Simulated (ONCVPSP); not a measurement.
# Pseudopotential generation for O: ONCV, LDA (Perdew-Wang 92)

Do these settings give a usable potential? It is generated, then checked for transferability, scattering, ghosts and hardness.

Program: ONCVPSP 4.0.1.1 (patched build). Reference atom: LDA (Perdew-Wang 92), scalar-relativistic, spherical and spin-unpolarised. All values are calculated.

## 1. Starting point

The settings as typed:

```
element                 : oxygen (O, Z = 8)
type                    : optimised norm-conserving Vanderbilt (ONCV)
frozen core             : [He]
valence charge          : 6
reference configuration : 2s2 2p4
partial waves           : 2s: rc 0.75 bohr, ncon 4, nbas 6, qcut 9.7 1/bohr, 3 projectors, debl 2.7 Ha; 2p: rc 1.40 bohr, ncon 3, nbas 7, qcut 9.8 1/bohr, 2 projectors, debl 2 Ha; d scattering state at 0.03 Ha: rc 1.25 bohr, ncon 4, nbas 9, qcut 9 1/bohr, 2 projectors, debl 2.7 Ha
local potential         : polynomial inside 0.70 bohr (lpopt 5, dvloc0 2 Ha)
core correction         : polynomial model core, fcfact 0.75
```

## 2. Generation

Input file O.dat:

```
# ATOM AND REFERENCE CONFIGURATION
# atsym  z   nc   nv     iexc    psfile
  O 8.00    1    2  -001012      upf
#
#   n    l    f
    1    0    2.00
    2    0    2.00
    2    1    4.00
#
# PSEUDOPOTENTIAL AND OPTIMIZATION
# lmax
    2
#
#   l,   rc,      ep,       ncon, nbas, qcut
    0    0.75    0.00    4    6    9.70
    1    1.40    0.00    3    7    9.80
    2    1.25    0.03    4    9    9.00
#
# LOCAL POTENTIAL
# lloc, lpopt,  rc(5),   dvloc0
    4    5    0.70    2.00
#
# VANDERBILT-KLEINMAN-BYLANDER PROJECTORs
# l, nproj, debl
    0    3    2.70
    1    2    2.00
    2    2    2.70
#
# MODEL CORE CHARGE
# icmod, fcfact, rcfact
    1    0.75    0.00
#
# LOG DERIVATIVE ANALYSIS
# epsh1, epsh2, depsh
   -2.00    5.00    0.02
#
# OUTPUT GRID
# rlmax, drl
    6.00    0.01
#
# TEST CONFIGURATIONS
# ncnf
    4
# nvcnf
#   n    l    f
    2
    2    0    2.00
    2    1    3.00
#
    2
    2    0    2.00
    2    1    2.00
#
    2
    2    0    2.00
    2    1    1.00
#
    2
    2    0    0.00
    2    1    6.00
#
```

Started as:

```sh
$ oncvpsp.x < O.dat > O.out
```

The output, O.out (without the consistency checks and plot data):

```text
ONCVPSP  (Optimized Norm-Conservinng Vanderbilt PSeudopotential)
scalar-relativistic version 4.0.1.1, modified

#   n    l    f        energy (Ha)
    1    0    2.00    -1.8774045E+01
    2    0    2.00    -8.7292515E-01
    2    1    4.00    -3.3800406E-01

Reference configufation results
  iterations    24
  all-electron total energy (Ha)   -7.45263262D+01

Begin loop to  construct optimized pseudo wave functions
and semi-local pseudopoentials for all angular momenta

   Wellstate for l =  0  n =  3
     eigenvalue =   1.8271
     asymptotic potential =   2.3271
     half-point radius =  1.8913

   Wellstate for l =  0  n =  4
     eigenvalue =   4.5271
     asymptotic potential =   5.0271
     half-point radius =  2.1341

Calculating optimized projector #   1

 for l=   0

    Fraction of norm inside rc  0.228098
    Optimizing pswf for qcut=   9.69 a_B^-1,  ecut=  46.90 Ha
    Residual kinetic energy error=  4.53D-04 Ha

    Energy error per electron        Cutoff
         Ha          eV             Ha
         0.01000     0.27211       29.81
         0.00100     0.02721       42.78
         0.00010     0.00272       77.99
         0.00001     0.00027      106.53

Calculating optimized projector #   2

 for l=   0

    Fraction of norm inside rc  0.088697
    Optimizing pswf for qcut=   9.69 a_B^-1,  ecut=  46.90 Ha
    Residual kinetic energy error=  1.12D-03 Ha

    Energy error per electron        Cutoff
         Ha          eV             Ha
         0.01000     0.27211       26.79
         0.00100     0.02721       64.13
         0.00010     0.00272      185.31
         0.00001     0.00027      221.98

Calculating optimized projector #   3

 for l=   0

    Fraction of norm inside rc  0.055480
    Optimizing pswf for qcut=   9.69 a_B^-1,  ecut=  46.90 Ha
    Residual kinetic energy error=  1.27D-03 Ha

    Energy error per electron        Cutoff
         Ha          eV             Ha
         0.01000     0.27211       27.92
         0.00100     0.02721       69.13
         0.00010     0.00272      179.83
         0.00001     0.00027      301.20

   Wellstate for l =  1  n =  4
     eigenvalue =   1.6620
     asymptotic potential =   2.1620
     half-point radius =  3.8444

Calculating optimized projector #   1

 for l=   1

    Fraction of norm inside rc  0.662127
    Optimizing pswf for qcut=   9.80 a_B^-1,  ecut=  48.03 Ha
    Residual kinetic energy error=  5.46D-07 Ha

    Energy error per electron        Cutoff
         Ha          eV             Ha
         0.01000     0.27211       24.67
         0.00100     0.02721       32.05
         0.00010     0.00272       37.85
         0.00001     0.00027       42.45

Calculating optimized projector #   2

 for l=   1

    Fraction of norm inside rc  0.085954
    Optimizing pswf for qcut=   9.80 a_B^-1,  ecut=  48.03 Ha
    Residual kinetic energy error=  1.65D-06 Ha

    Energy error per electron        Cutoff
         Ha          eV             Ha
         0.01000     0.27211       23.93
         0.00100     0.02721       32.34
         0.00010     0.00272       39.09
         0.00001     0.00027       44.20

   Wellstate for l =  2  n =  3
     eigenvalue =   0.0300
     asymptotic potential =   0.5300
     half-point radius = 62.5542

   Wellstate for l =  2  n =  4
     eigenvalue =   2.7300
     asymptotic potential =   3.2300
     half-point radius =  2.8244

Calculating optimized projector #   1

 for l=   2

    Fraction of norm inside rc  0.000001
    Optimizing pswf for qcut=   9.01 a_B^-1,  ecut=  40.55 Ha
    Residual kinetic energy error=  8.99D-07 Ha

    Energy error per electron        Cutoff
         Ha          eV             Ha
         0.01000     0.27211        0.00
         0.00100     0.02721        0.04
         0.00010     0.00272        0.11
         0.00001     0.00027        0.55

Calculating optimized projector #   2

 for l=   2

    Fraction of norm inside rc  0.150233
    Optimizing pswf for qcut=   9.01 a_B^-1,  ecut=  40.55 Ha
    Residual kinetic energy error=  4.18D-05 Ha

    Energy error per electron        Cutoff
         Ha          eV             Ha
         0.01000     0.27211       16.26
         0.00100     0.02721       27.15
         0.00010     0.00272       37.04
         0.00001     0.00027       65.50

Construct Vanderbilt / Kleinmman-Bylander projectors

B matrix Hermiticity error, ll=   0
   1   2    1.8071E-04
   1   3   -3.3852E-04
   2   3    1.2393E-04

  Orthonormal projector coefficients -1.4214E+02  1.5665E+01  3.2135E+00

B matrix Hermiticity error, ll=   1
   1   2   -8.3712E-05

  Orthonormal projector coefficients -2.8271E+00 -9.1853E-01

B matrix Hermiticity error, ll=   2
   1   2    1.5234E-07

  Orthonormal projector coefficients -3.5970E+00 -2.2558E-01

Model core correction analysis
  based on d2Exc/dn_idn_j

d2excae - all-electron derivatives

   -4.454505D-02   -3.767916D-02
   -3.768065D-02   -3.501022D-02

d2excps - pseudofunction derivatives with no core correction

   -4.542478D-02   -4.101339D-02
   -4.101439D-02   -3.767781D-02

rms 2nd derivative error    2.744126E-03

Polynomial model core charge

d2excps - pseudofunction derivatives with core correction

   -4.389190D-02   -3.927632D-02
   -3.927744D-02   -3.566715D-02

rms 2nd derivative error    1.220535E-03

Pseudoatom total energy  -15.707504

Diagnostic tests using Vanderbilt-Kleinman-Bylander pseudopotentials
  1 or more projectors used as specified by nproj input data

   l    rcore       rmatch      e in        delta e   norm test  slope test

   0   0.7525286   0.7753770  -0.8729252  -0.0000135   1.0000464   0.9999990
   0   0.7525286   0.7753770   1.8270748   0.0000547   1.0002685   1.0002685
   0   0.7525286   0.7753770   4.5270748   0.0000763   1.0003736   1.0003736

   1   1.4018870   1.4444513  -0.3380041  -0.0000100   1.0000322   1.0000266
   1   1.4018870   1.4444513   1.6619959  -0.0000025   1.0001348   1.0001348

   2   1.2512710   1.2892623   0.0300000   0.0000029   1.0000424   1.0000424
   2   1.2512710   1.2892623   2.7300000   0.0000183   1.0001220   1.0001220

 Testing for bound ghosts
   n   l    E NL Schr. Eq   E Basis Diag.   E Cutoff

       0                      -16.737018    328.68  WARNING - GHOST(-)
   1   0       -0.872939       -0.746316    328.68

   2   1       -0.338014       -0.332136    112.87

 Testing for highly-localized positive-energy ghosts
       l    <radius>/rc     E Basis Diag.   E Cutoff

       0        0.263555       83.377858    328.68  WARNING - GHOST(+)

Test configuration 0

   n   l     f        eae           eps        diff
   1   0  2.0000  -18.77404474
   2   0  2.0000   -0.87292515   -0.87293870   -1.35D-05
   2   1  4.0000   -0.33800406   -0.33801411   -1.00D-05

    Total energies and differences
      AE_ref= -7.45263262D+01  AE_tst= -7.45263262D+01  dif=  0.00D+00
      PS_ref= -1.57075040D+01  PS_tst= -1.57075040D+01  dif=  1.24D-14
      PSP excitation error= -1.24D-14

Test configuration 1

   n   l     f        eae           eps        diff
   1   0  2.0000  -19.46682094
   2   0  2.0000   -1.44792827   -1.44792798    2.86D-07
   2   1  3.0000   -0.90366975   -0.90161581    2.05D-03

    Total energies and differences
      AE_ref= -7.45263262D+01  AE_tst= -7.39168521D+01  dif=  6.09D-01
      PS_ref= -1.57075040D+01  PS_tst= -1.50987349D+01  dif=  6.09D-01
      PSP excitation error=  7.05D-04

Test configuration 2

   n   l     f        eae           eps        diff
   1   0  2.0000  -20.35414580
   2   0  2.0000   -2.13229951   -2.12968151    2.62D-03
   2   1  2.0000   -1.59331328   -1.58365154    9.66D-03

    Total energies and differences
      AE_ref= -7.45263262D+01  AE_tst= -7.26779270D+01  dif=  1.85D+00
      PS_ref= -1.57075040D+01  PS_tst= -1.38649881D+01  dif=  1.84D+00
      PSP excitation error=  5.88D-03

Test configuration 3

   n   l     f        eae           eps        diff
   1   0  2.0000  -21.42043782
   2   0  2.0000   -2.90719435   -2.89648121    1.07D-02
   2   1  1.0000   -2.39037665   -2.36313979    2.72D-02

    Total energies and differences
      AE_ref= -7.45263262D+01  AE_tst= -7.06945413D+01  dif=  3.83D+00
      PS_ref= -1.57075040D+01  PS_tst= -1.18989619D+01  dif=  3.81D+00
      PSP excitation error=  2.32D-02

Test configuration 4

   n   l     f        eae           eps        diff
   1   0  2.0000  -18.81777368
   2   1  6.0000   -0.36650064   -0.36790425   -1.40D-03

    Total energies and differences
      AE_ref= -7.45263262D+01  AE_tst= -7.34521217D+01  dif=  1.07D+00
      PS_ref= -1.57075040D+01  PS_tst= -1.46358054D+01  dif=  1.07D+00
      PSP excitation error=  2.51D-03
```

It took 5 s on 1 thread of Neoverse-N1, shared host.

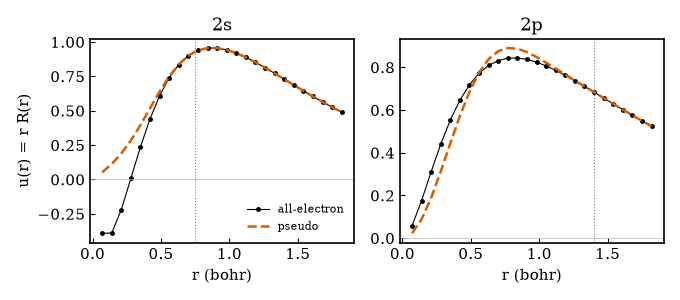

Bound waves of the atom and their pseudo partners (2s, 2p), with the matching radii dotted. The curves join 26 sampled radii.

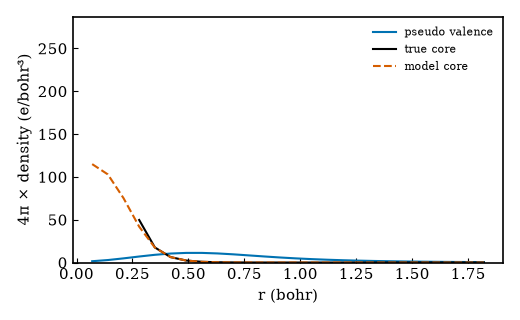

Valence density, true core and model core. The true core is left out near the nucleus, where the program caps it.

## 3. Transferability, from the output's test configurations

Excitation and ionisation energies from 2s2 2p4, with the error of the potential.

| valence configuration | charge | ΔE all-electron (eV) | error AE − PS (meV) |
| --- | --- | --- | --- |
| 2s2 2p3 | +1 | 16.585 | +19 |
| 2s2 2p2 | +2 | 50.297 | +160 |
| 2s2 2p1 | +3 | 104.267 | +631 |
| 2s0 2p6 | 0 | 29.231 | +68 |

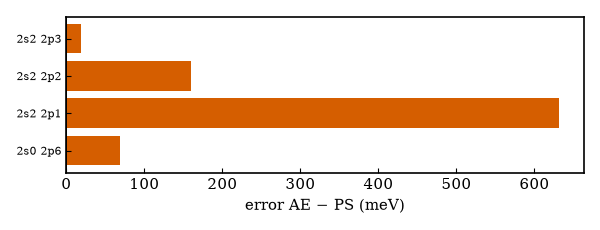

Error of the potential in each test configuration.

## 4. Scattering by logarithmic derivatives

Taken from the files of the generation run. The phase is arctan(r·R′/R) of the radial function R, unwrapped, with energies in Ha. A pole is an energy at which the radial function vanishes at the test radius. The pseudo phase is shifted by a multiple of π to meet the all-electron one at the reference energy. Levels narrower than the energy grid can be missing from the poles. The last column is the largest difference on the grid between −0.5 and +0.5 Ha.

```tsv
channel	radius (bohr)	reference (Ha)	poles AE	poles PS	window around the reference with phases within 0.05 rad (Ha)	largest difference near zero (rad)
s	0.76	-0.87	none	none	the whole range	0.000
p	1.42	-0.34	0.63	0.63	the whole range	0.000
d	1.27	0.03	none	none	the whole range	0.000
```

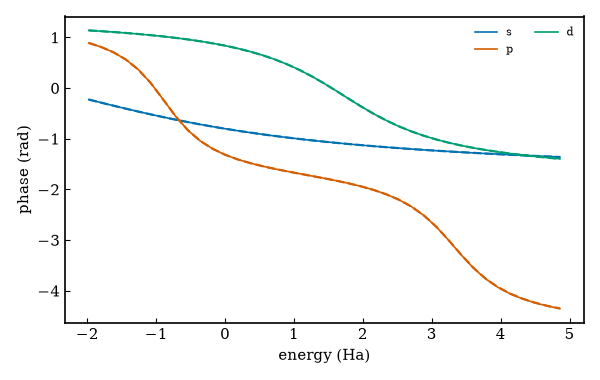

All-electron (solid) and pseudo (dashed) phases against energy.

## 5. Convergence and ghost test

Read off the output, the cutoffs (Ha) at which the residual kinetic energy of the hardest occupied pseudo-wave falls to 1 and 0.1 mHa per electron: 43 Ha and 78 Ha.

The program's own ghost test: GHOST(-) flagged for s at -455.4 eV; GHOST(+) flagged for s at 2268.8 eV.

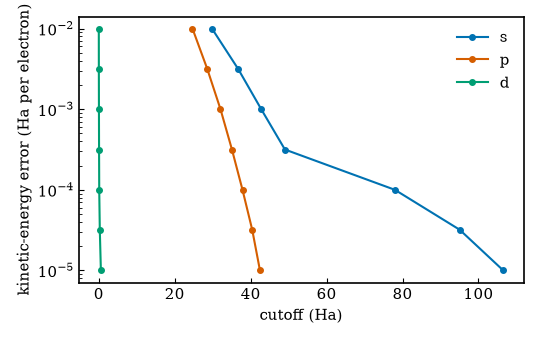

Convergence profile of the first projector's wave in each channel.

## 6. Results

| quantity | value |
| --- | --- |
| cutoffs for 1 and 0.1 mHa per electron, occupied waves | 43 Ha and 78 Ha |
| bound ghosts | s at -455.44 eV |
| GHOST(+) flags | s at 2269 eV |
| largest test error (AE − PS) | +631 meV, for 2s2 2p1 |
| largest phase difference near zero energy, channels read | 0.000 rad |
| rms error of d²Exc/dn², without and with the model core | 2.74 and 1.22 mHa |

In words: A bound ghost (s) makes it unfit for use: electrons can fall into a state that the atom doesn't have. By total energies transferability is poor: the largest error is 631 meV on 104.3 eV, for 2s2 2p1. That test lies far up in energy; among those under 40 eV, nearer to bonding, the largest error is 68 meV. The potential is hard: the looser tolerance needs 43 Ha. At the looser tolerance the 2s wave is the slowest; 2p needs 32 Ha. Near zero energy the phases of the channels with partial waves agree within 0.001 rad. The program also flags highly localised states, GHOST(+) (s).
